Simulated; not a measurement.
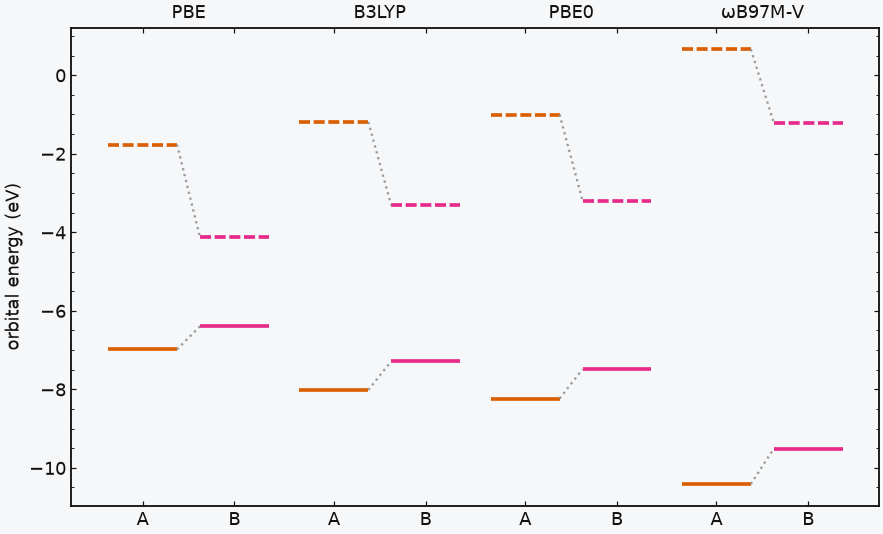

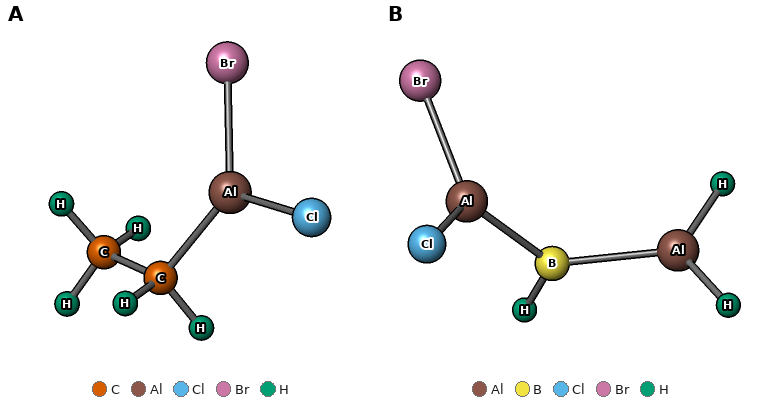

One change: A, C₂H₅AlBrCl (SMILES C[CH2][Al]([Cl])[Br]), becomes B, Al₂BH₃BrCl (SMILES [AlH2][BH][Al]([Cl])[Br]). C₂H₅ on Al is replaced by AlBH₃ (bound through B). HOMO (solid) and LUMO (dashed) computed in def2-TZVPP at PBE0-D4/def2-TZVP geometries, both minima by their frequencies, gas phase. Empty levels above zero depend strongly on the basis.

**What does the change do to HOMO and LUMO?**

PBE: the HOMO rises by 0.59 eV, the LUMO falls by 2.36 eV, and the separation goes from 5.22 to 2.26 eV. B3LYP: the HOMO rises by 0.73 eV, the LUMO falls by 2.12 eV, and the separation goes from 6.83 to 3.97 eV. PBE0: the HOMO rises by 0.75 eV, the LUMO falls by 2.19 eV, and the separation goes from 7.23 to 4.30 eV. ωB97M-V: the HOMO rises by 0.90 eV, the LUMO falls by 1.87 eV, and the separation goes from 11.07 to 8.30 eV.

**Do the functionals agree on the effect?**

They agree on the direction for both levels; the HOMO shift lies between 0.59 and 0.90 eV and the LUMO shift between −2.36 and −1.87 eV, while the separations themselves differ by up to 6.0 eV between functionals.

Caveats: one conformer of each flexible molecule.
